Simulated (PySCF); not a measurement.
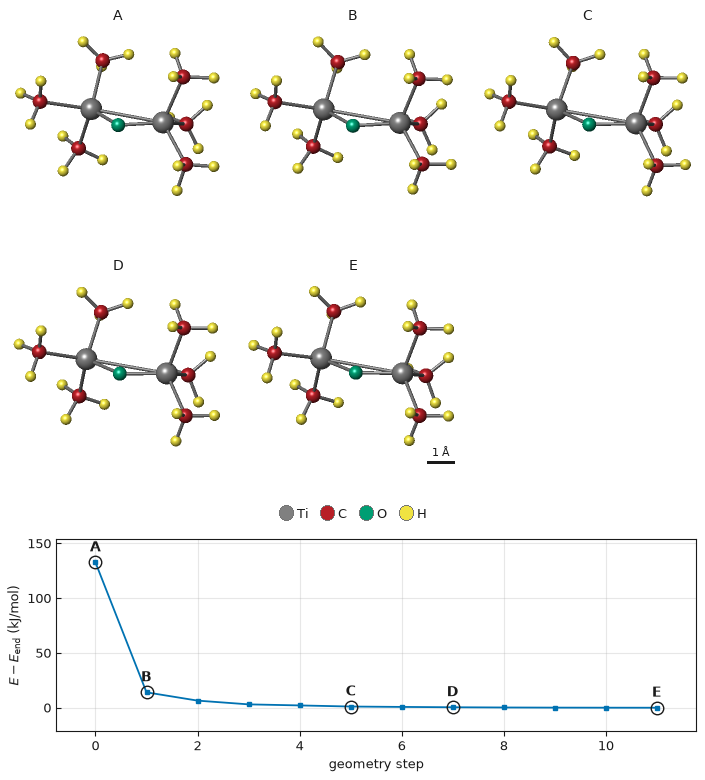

Frames of a relaxation of C$_{6}$H$_{18}$OTi$_{2}$, marked on the history of the run. A ball-and-stick model, seen at a tilt.

The start comes from GFN2-xTB. Its atoms were then displaced at random by about 0.03 Å.

All numbers below come from PBE0-D3(BJ)/def2-SVP geometry optimisation, gas phase in PySCF. 

> What happens along the run?

An H atom moves most after the best rigid fit: 0.31 Å. Largest moves by element: H 0.31 Å, O 0.23 Å, Ti 0.22 Å, C 0.18 Å. Among the contacts that change: Ti–Ti 3.007 → 3.380 Å, C–Ti 2.173 → 2.058 Å, O–Ti 1.676 → 1.786 Å, C–Ti 2.146 → 2.059 Å. Bond angles that change, for instance: Ti–O–Ti 125.3° → 142.3°, C–Ti–O 120.1° → 110.3°, O–Ti–Ti 27.6° → 18.9°. The energy falls by 132.7 kJ/mol in 11 geometry steps. From step 0 to 1: an H atom moves most (0.12 Å), energy −118.6 kJ/mol. From step 1 to 5: an H atom moves most (0.13 Å), energy −13.0 kJ/mol. From step 5 to 7: H atoms move most (0.13 Å), energy −0.66 kJ/mol. From step 7 to 11: an H atom moves most (0.14 Å), energy −0.42 kJ/mol.

```json
{"step": "0", "E − E(0), kJ/mol": "0.00"}
{"step": "1", "E − E(0), kJ/mol": "-118.60"}
{"step": "2", "E − E(0), kJ/mol": "-126.16"}
{"step": "3", "E − E(0), kJ/mol": "-129.58"}
{"step": "4", "E − E(0), kJ/mol": "-130.54"}
{"step": "5", "E − E(0), kJ/mol": "-131.56"}
{"step": "6", "E − E(0), kJ/mol": "-131.92"}
{"step": "7", "E − E(0), kJ/mol": "-132.23"}
{"step": "8", "E − E(0), kJ/mol": "-132.43"}
{"step": "9", "E − E(0), kJ/mol": "-132.55"}
{"step": "10", "E − E(0), kJ/mol": "-132.61"}
{"step": "11", "E − E(0), kJ/mol": "-132.65"}
```

Timing: the PBE0-D3(BJ)/def2-SVP geometry optimisation behind this (27 atoms in its input) needed 7.6 min of wall time on 2 threads of Intel Xeon Platinum 8259CL, with a peak memory of 1.7 GiB. The host was shared with other jobs, which can slow a run.
